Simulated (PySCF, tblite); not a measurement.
# C₇H₉N₃: geometry, infrared bands and NMR shifts

Aim: predict the infrared bands and NMR shifts of C₇H₉N₃ (`C#Cc1cn(CCC)nn1`).

Computed with tblite 0.8.0 and PySCF 2.14.0, with density-fitted response routines of our own, on a single molecule in the gas phase. Atoms are numbered from 0 throughout.

### Step 1. Starting geometry

19 atoms, charge 0, multiplicity 1; geometry from: force field or distance geometry start.

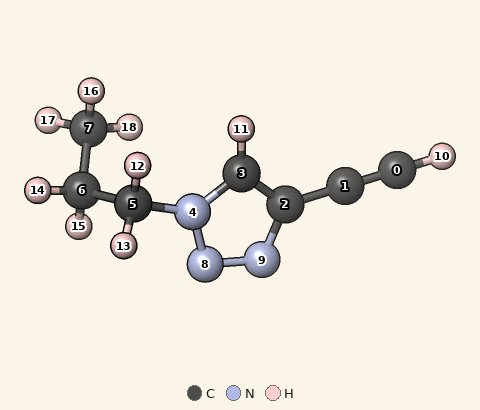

The starting geometry (carbon dark grey, nitrogen light blue, hydrogen pink), atoms numbered.

### Step 2. Relaxing the molecule with GFN2-xTB

The job: settings as JSON, then the geometry in Å.

```
{"job": {"kind": "relax", "xc": "GFN2-xTB", "basis": "xTB"}, "charge": 0, "multiplicity": 1}
C      4.482500     1.216900     0.215600
C      3.406600     0.736200    -0.066800
C      2.165500     0.151400    -0.378900
C      1.163500    -0.245100     0.464200
N      0.196800    -0.717000    -0.362500
C     -1.088500    -1.289800    -0.028100
C     -2.267000    -0.368100    -0.329600
C     -2.287800     0.876600     0.556300
N      0.578900    -0.617300    -1.657200
N      1.781600    -0.070400    -1.670800
H      5.415100     1.651300     0.448200
H      1.063000    -0.253000     1.549000
H     -1.064300    -1.554700     1.047300
H     -1.172500    -2.221700    -0.598100
H     -3.198200    -0.924000    -0.160300
H     -2.261400    -0.066700    -1.367200
H     -2.299100     0.606500     1.616400
H     -3.196200     1.453100     0.346100
H     -1.428500     1.516500     0.368800
```

Launch:

```bash
OMP_NUM_THREADS=1 python probes_run.py task.json out
```

One launch serves the whole session: the jobs run in the order shown.

The program printed:

```text
step      E/eV     max force
  0    -768.78416    2.488
  1    -768.84867    3.165
  2    -768.84996    2.818
  3    -768.89606    0.517
  4    -768.90185    0.206
  5    -768.90355    0.127
  6    -768.90577    0.119
  7    -768.90668    0.111
  8    -768.90832    0.091
  9    -768.90901    0.050
 10    -768.90932    0.050
 11    -768.90959    0.046
 12    -768.91006    0.061
 13    -768.91063    0.066
 14    -768.91120    0.064
 15    -768.91168    0.066
 16    -768.91220    0.058
 17    -768.91282    0.080
 18    -768.91339    0.071
 19    -768.91376    0.044
 20    -768.91401    0.035
 21    -768.91425    0.038
 22    -768.91451    0.047
 23    -768.91477    0.052
 24    -768.91501    0.049
 25    -768.91522    0.042
 26    -768.91541    0.030
 27    -768.91555    0.035
 28    -768.91566    0.037
 29    -768.91577    0.031
 30    -768.91588    0.025
 31    -768.91597    0.025
 32    -768.91604    0.021
 33    -768.91612    0.026
 34    -768.91625    0.033
 35    -768.91642    0.030
 36    -768.91660    0.034
 37    -768.91677    0.036
 38    -768.91697    0.038
 39    -768.91724    0.049
 40    -768.91756    0.047
 41    -768.91781    0.033
 42    -768.91795    0.026
 43    -768.91804    0.029
 44    -768.91814    0.028
 45    -768.91824    0.025
 46    -768.91834    0.028
 47    -768.91842    0.026
 48    -768.91850    0.023
 49    -768.91858    0.023
 50    -768.91866    0.019
 51    -768.91872    0.021
 52    -768.91877    0.020
 53    -768.91883    0.016
 54    -768.91887    0.016
 55    -768.91891    0.014
 56    -768.91894    0.013
 57    -768.91896    0.012
 58    -768.91899    0.011
 59    -768.91902    0.015
 60    -768.91906    0.017
 61    -768.91910    0.020
 62    -768.91914    0.022
 63    -768.91920    0.021
 64    -768.91928    0.024
 65    -768.91938    0.025
 66    -768.91949    0.022
 67    -768.91959    0.021
 68    -768.91966    0.019
 69    -768.91972    0.018
 70    -768.91976    0.012
 71    -768.91978    0.013
 72    -768.91981    0.011
 73    -768.91983    0.012
 74    -768.91985    0.013
 75    -768.91988    0.013
 76    -768.91991    0.014
 77    -768.91995    0.015
 78    -768.91999    0.015
 79    -768.92003    0.018
 80    -768.92010    0.020
 81    -768.92016    0.018
 82    -768.92020    0.015
 83    -768.92023    0.011
 84    -768.92026    0.012
 85    -768.92030    0.015
 86    -768.92035    0.017
 87    -768.92040    0.020
 88    -768.92046    0.022
 89    -768.92052    0.025
 90    -768.92060    0.030
 91    -768.92071    0.035
 92    -768.92085    0.035
 93    -768.92103    0.030
 94    -768.92120    0.028
 95    -768.92132    0.020
 96    -768.92137    0.016
 97    -768.92141    0.016
 98    -768.92145    0.016
 99    -768.92148    0.015
100    -768.92149    0.008
```

Relaxation path: (not every step is listed)

```csv
step,energy from step 0 (eV),largest force (eV/Å)
0,0.0000,2.4882
1,-0.0645,3.1648
2,-0.0658,2.8181
3,-0.1119,0.5171
4,-0.1177,0.2058
5,-0.1194,0.1268
6,-0.1216,0.1195
7,-0.1225,0.1108
8,-0.1242,0.0906
16,-0.1280,0.0577
24,-0.1309,0.0495
32,-0.1319,0.0207
40,-0.1334,0.0473
48,-0.1343,0.0229
56,-0.1348,0.0126
64,-0.1351,0.0236
72,-0.1356,0.0112
80,-0.1359,0.0195
88,-0.1363,0.0221
95,-0.1372,0.0197
96,-0.1372,0.0163
97,-0.1372,0.0162
98,-0.1373,0.0157
99,-0.1373,0.0145
100,-0.1373,0.0083
```

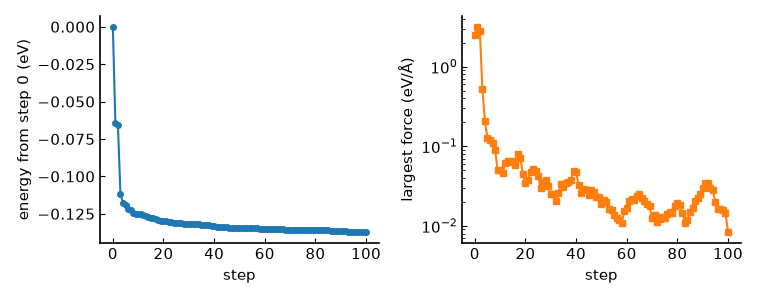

Energy and largest force along the relaxation.

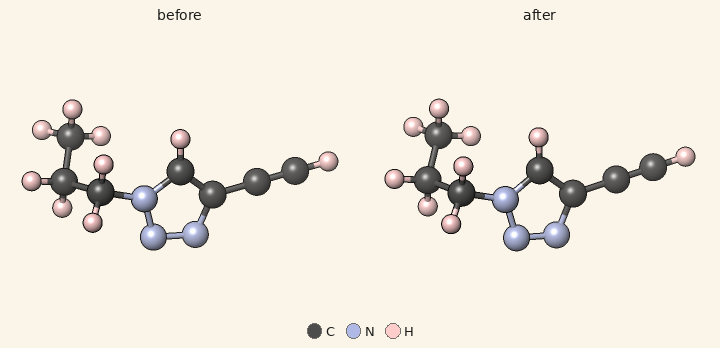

Before and after, at one scale.

Close pairs (by a distance rule), those that changed most:

```csv
bond,before (Å),after (Å),change (Å)
N8–N9,1.321,1.274,-0.048
N4–N8,1.354,1.330,-0.024
C3–H11,1.089,1.069,-0.020
C2–C3,1.368,1.386,+0.018
C5–H12,1.108,1.093,-0.015
C0–C1,1.212,1.200,-0.012
C6–H15,1.081,1.091,+0.011
N4–C5,1.446,1.436,-0.011
```

The final coordinates are the input of the step that follows.

### Step 3. Infrared spectrum with GFN2-xTB

The job: settings as JSON, then the geometry in Å.

```
{"job": {"kind": "ir", "xc": "GFN2-xTB", "basis": "xTB"}, "charge": 0, "multiplicity": 1}
C      4.337980     1.338801     0.221470
C      3.310952     0.784253    -0.057731
C      2.105027     0.138650    -0.383513
C      1.069705    -0.247520     0.453218
N      0.169949    -0.821247    -0.373125
C     -1.124110    -1.357012    -0.056875
C     -2.231537    -0.331411    -0.321588
C     -2.123962     0.884892     0.589769
N      0.618677    -0.785026    -1.624533
N      1.761004    -0.221967    -1.646367
H      5.237536     1.821952     0.460405
H      0.932387    -0.163074     1.510456
H     -1.127889    -1.660697     0.993315
H     -1.278676    -2.234761    -0.689486
H     -3.193259    -0.823337    -0.168356
H     -2.171664    -0.019502    -1.365787
H     -2.169199     0.587680     1.635907
H     -2.942287     1.572705     0.395149
H     -1.190437     1.417390     0.420211
```

The program printed:

```text
mode    cm-1     km/mol
  1      37.4      5.01
  2      67.0      1.00
  3     103.3      0.47
  4     131.1      1.60
  5     161.8      0.16
  6     238.2      0.02
  7     273.3      0.80
  8     333.7      1.28
  9     394.5      0.77
 10     446.9      0.19
 11     461.9      2.19
 12     562.6      0.66
 13     613.0      7.35
 14     661.2      5.78
 15     666.2     14.66
 16     710.5      7.31
 17     725.0      0.96
 18     766.9      7.40
 19     832.8     12.30
 20     902.8      0.87
 21     929.9      5.23
 22    1034.5      1.40
 23    1048.5     28.90
 24    1065.1      9.45
 25    1081.8      2.66
 26    1111.2      3.84
 27    1115.4      2.02
 28    1194.2     12.26
 29    1249.9      2.04
 30    1266.1     10.32
 31    1283.6     44.16
 32    1325.6      1.96
 33    1338.7      5.34
 34    1393.5     71.95
 35    1419.3      2.70
 36    1439.1      8.11
 37    1445.5     26.80
 38    1478.5      0.86
 39    1501.7      3.26
 40    1507.1      4.81
 41    1508.1      3.76
 42    2265.9      2.20
 43    2969.6     14.62
 44    2980.2     11.49
 45    2992.0     35.25
 46    3001.1     17.84
 47    3028.9     48.59
 48    3035.2     40.59
 49    3052.7     27.00
 50    3191.4     11.11
 51    3399.6      7.93
```

Which atoms move in the most intense modes:

```csv
cm⁻¹,km/mol,atoms
1048,28.9,"H11 27 %, N8 22 %, N9 17 %, C3 13 %"
1284,44.2,"N4 32 %, N8 21 %, H12 16 %"
1394,72.0,"N8 33 %, N9 27 %, C2 18 %, N4 13 %"
1446,26.8,"N4 53 %, C3 18 %"
2992,35.2,"H14 63 %, H15 20 %"
3029,48.6,H16 86 %
3035,40.6,H18 85 %
3053,27.0,H17 89 %
```

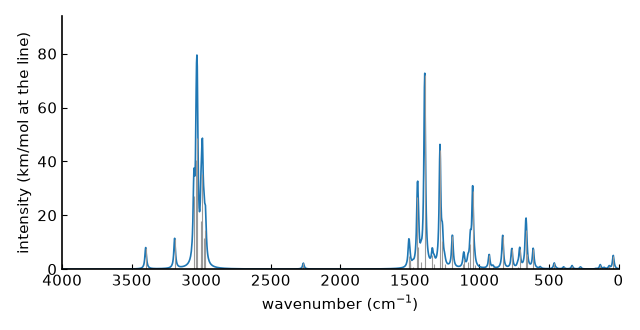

The infrared spectrum from these modes, unscaled. Lines are broadened to a width of 14 cm⁻¹ (Lorentzian).

### Step 4. Chemical shifts: PBE0/pcSseg-1

Same as in step 3 but for these lines:

```diff
@@ -1,2 +1,2 @@
-{"job": {"kind": "ir", "xc": "GFN2-xTB", "basis": "xTB"}, "charge": 0, "multiplicity": 1}
+{"job": {"kind": "nmr", "xc": "PBE0", "basis": "pcSseg-1"}, "charge": 0, "multiplicity": 1}
 C      4.337980     1.338801     0.221470
```

With the program's defaults for keys left out, this is: GIAO PBE0/pcSseg-1 NMR shielding, non-relativistic, gas phase.

The program printed:

```text
coarse grid: 16368 points
cycle   1  E = -435.6164769519  dE =  1.840e+00  |g| = 5.546e-01  |ddm| = 4.253e+00
cycle   2  E = -435.5443242805  dE =  7.215e-02  |g| = 8.090e-01  |ddm| = 1.373e+00
cycle   3  E = -435.6842430713  dE = -1.399e-01  |g| = 1.884e-01  |ddm| = 8.430e-01
cycle   4  E = -435.6911304320  dE = -6.887e-03  |g| = 5.999e-02  |ddm| = 1.872e-01
cycle   5  E = -435.6918649166  dE = -7.345e-04  |g| = 2.192e-02  |ddm| = 7.598e-02
cycle   6  E = -435.6919638988  dE = -9.898e-05  |g| = 1.011e-02  |ddm| = 2.364e-02
cycle   7  E = -435.6919873983  dE = -2.350e-05  |g| = 2.405e-03  |ddm| = 8.630e-03
cycle   8  E = -435.6919886002  dE = -1.202e-06  |g| = 6.033e-04  |ddm| = 2.424e-03
final grid: 159784 points
cycle   9  E = -435.7493981701  dE = -5.379e-05  |g| = 7.853e-03  |ddm| = 7.313e-02
cycle  10  E = -435.7493947314  dE =  3.439e-06  |g| = 8.785e-03  |ddm| = 1.619e-02
cycle  11  E = -435.7494134719  dE = -1.874e-05  |g| = 1.545e-03  |ddm| = 8.450e-03
cycle  12  E = -435.7494140039  dE = -5.320e-07  |g| = 4.911e-04  |ddm| = 1.733e-03
cycle  13  E = -435.7494140493  dE = -4.538e-08  |g| = 1.717e-04  |ddm| = 4.530e-04
cycle  14  E = -435.7494140546  dE = -5.345e-09  |g| = 7.277e-05  |ddm| = 1.790e-04
cycle  15  E = -435.7494140559  dE = -1.217e-09  |g| = 2.136e-05  |ddm| = 7.511e-05
cycle  16  E = -435.7494140560  dE = -9.811e-11  |g| = 7.199e-06  |ddm| = 2.023e-05
converged SCF energy = -435.7494140560

GIAO shielding tensors (ppm)
atom      isotropic    diamagn.    paramagn.     s11        s22        s33       span
  0 C       96.526     258.586    -162.060     27.506     50.766    211.305    183.799
  1 C      107.635     245.725    -138.090     11.411     13.106    298.389    286.978
  2 C       52.990     253.437    -200.447    -15.685     56.023    118.631    134.316
  3 C       49.486     253.164    -203.678    -34.115     48.990    133.582    167.697
  4 N       -0.696     333.301    -333.997   -148.184     30.232    115.864    264.048
  5 C      133.751     245.772    -112.021    112.861    132.666    155.726     42.865
  6 C      158.032     247.580     -89.548    149.630    152.913    171.553     21.923
  7 C      173.506     248.917     -75.412    160.270    174.198    186.049     25.779
  8 N     -135.236     319.339    -454.575   -392.710   -125.141    112.143    504.853
  9 N     -136.119     328.989    -465.108   -406.984   -176.090    174.717    581.701
 10 H       28.811      33.319      -4.507     24.536     25.144     36.753     12.216
 11 H       24.135      33.203      -9.068     21.746     22.693     27.966      6.220
 12 H       27.958      31.079      -3.121     23.758     27.660     32.455      8.698
 13 H       26.749      29.337      -2.588     22.541     25.663     32.044      9.503
 14 H       30.032      28.912       1.120     24.988     28.307     36.801     11.813
 15 H       29.690      30.683      -0.993     25.078     28.643     35.349     10.271
 16 H       31.053      30.683       0.370     27.518     28.406     37.235      9.717
 17 H       30.518      28.395       2.123     25.614     27.568     38.371     12.756
 18 H       30.896      32.300      -1.404     25.243     32.220     35.224      9.980
```

It took 68 s on 1 thread of Arm Neoverse N1, shared host; peak memory 0.95 GiB.

The references, computed at this level on geometries of the same kind, shield at (ppm): 1H TMS 31.72, 13C TMS 186.9, 15N NH3 267.7. Their shielding less the atom's gives the shift. The references are single molecules in the gas phase, so shifts against H2O, NH3 or PH3 are not on the usual liquid scales. Atoms listed in one row are averaged.

```csv
atoms,environment,σ (ppm),δ (ppm),δ scaled to CDCl3
C3,aromatic CH next to a ring nitrogen,49.5,137.4,132.2
C2,substituted aromatic carbon next to a ring nitrogen,53.0,133.9,128.8
C0,terminal alkyne carbon,96.5,90.4,86.3
C1,alkyne carbon,107.6,79.3,75.5
C5,sp3 CH2 bonded to N,133.8,53.2,50.0
C6,sp3 CH2,158.0,28.9,26.3
C7,methyl carbon,173.5,13.4,11.2
H11,hydrogen on an aromatic CH next to a ring nitrogen,24.14,7.58,7.25
"H12, H13",hydrogen on an sp3 CH2 bonded to N,27.35,4.36,4.22
H10,hydrogen on a terminal alkyne carbon,28.81,2.91,2.84
"H14, H15",hydrogen on an sp3 CH2,29.86,1.86,1.85
"H16, H17, H18",hydrogen on a methyl carbon,30.82,0.90,0.95
N9,pyridine-type nitrogen of an azole,-136.1,403.8,–
N8,pyridine-type nitrogen of an azole,-135.2,403.0,–
N4,pyrrole-type ring nitrogen,-0.7,268.4,–
```

The scaled column applies a straight-line fit of computed shieldings to shifts measured in CDCl3 (root-mean-square error 0.16 ppm for H, 1.9 ppm for C).

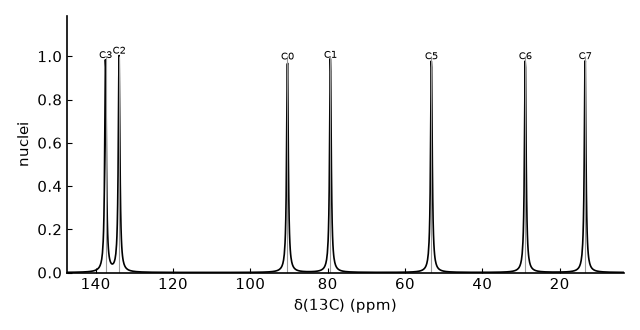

13C lines at the computed shifts, without couplings. Lines are broadened to a width of 0.50 ppm (Lorentzian).

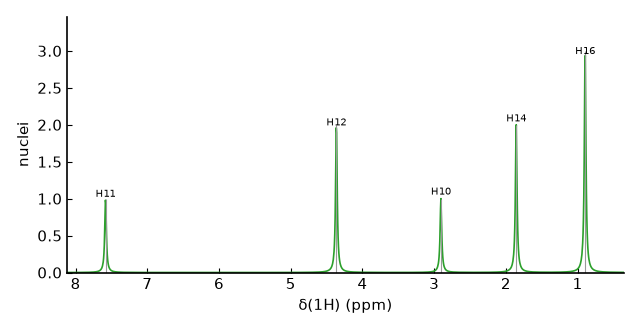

1H lines at the computed shifts, without couplings. Lines are broadened to a width of 0.03 ppm (Lorentzian).

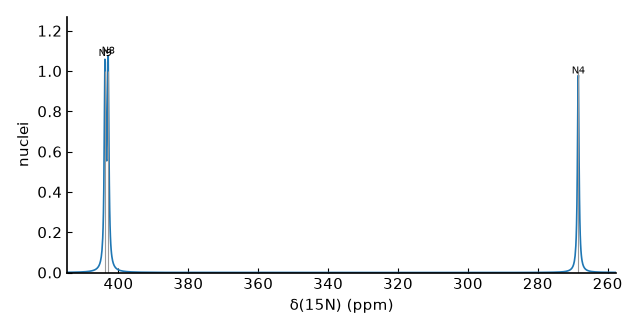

15N lines at the computed shifts, without couplings. Lines are broadened to a width of 0.54 ppm (Lorentzian).

Charges from the same density, by scheme (e):

```csv
atoms,Mulliken,IAO,Hirshfeld,ESP fit
C0,-0.33,-0.22,-0.10,-0.16
C1,0.44,-0.03,-0.05,-0.49
C2,-0.06,0.02,0.01,0.91
C3,0.15,-0.12,-0.01,-0.72
N4,-0.45,0.04,0.05,0.55
C5,0.05,-0.16,-0.01,-0.45
C6,-0.27,-0.26,-0.06,0.31
C7,-0.30,-0.42,-0.12,-0.24
N8,-0.03,-0.11,-0.07,-0.27
N9,-0.25,-0.18,-0.13,-0.41
```

IAO charges:

C0 -0.22; C1 -0.03; C2 0.02; C3 -0.12; N4 0.04; C5 -0.16; C6 -0.26; C7 -0.42; N8 -0.11; N9 -0.18; H10 0.21; H11 0.18; H12 0.15; H13 0.17; H14 0.14; H15 0.15; H16 0.13; H17 0.15; H18 0.14

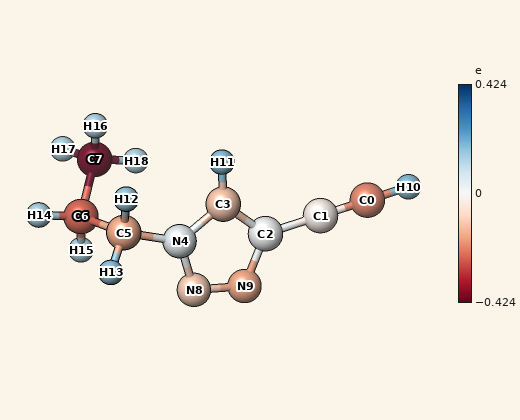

IAO charges, as colours on the atoms.

Mayer bond orders: C0–C1 2.35, C1–C2 0.93, C2–C3 1.39, C3–N4 1.18, N4–C5 0.88, C5–C6 1.03, C6–C7 1.05, N4–N8 1.17, N8–N9 1.49, N9–C2 1.32.

Ring of atoms C2, C3, N4, N8, N9: NICS(0) -12.7, NICS(1) -12.5, NICS(1)zz -31.4 ppm.

### Step 5. Results

```
                                 quantity                                           value
strongest single infrared mode (GFN2-xTB)                            1394 cm⁻¹, 72 km/mol
             zero-point energy (GFN2-xTB)                                   94.0 kcal/mol
   13C shifts against TMS (PBE0/pcSseg-1)  137.4, 133.9, 90.4, 79.3, 53.2, 28.9, 13.4 ppm
    1H shifts against TMS (PBE0/pcSseg-1)                7.58, 4.36, 2.91, 1.86, 0.90 ppm
   15N shifts against NH3 (PBE0/pcSseg-1)                         403.8, 403.0, 268.4 ppm
```

In words: Over 100 steps the energy fell by 0.137 eV; of the bonded pairs, N8–N9 changed most, 1.321 to 1.274 Å. All 51 modes are real, so the xTB geometry is a minimum. The strongest single mode, at 1394 cm⁻¹, is carried by N8, N9, C2, N4. Unscaled tight-binding wavenumbers are off by several per cent, some by more. Its intensities can rank the bands wrongly. The most deshielded hydrogen is H11 (hydrogen on an aromatic CH next to a ring nitrogen), at 7.58 ppm: aromatic region. At PBE0/pcSseg-1: The largest span, 582 ppm, is at N9, where the paramagnetic term is -465 ppm. NICS(1)zz of -31 ppm above the planar ring from C2 marks a diatropic (aromatic) ring current.
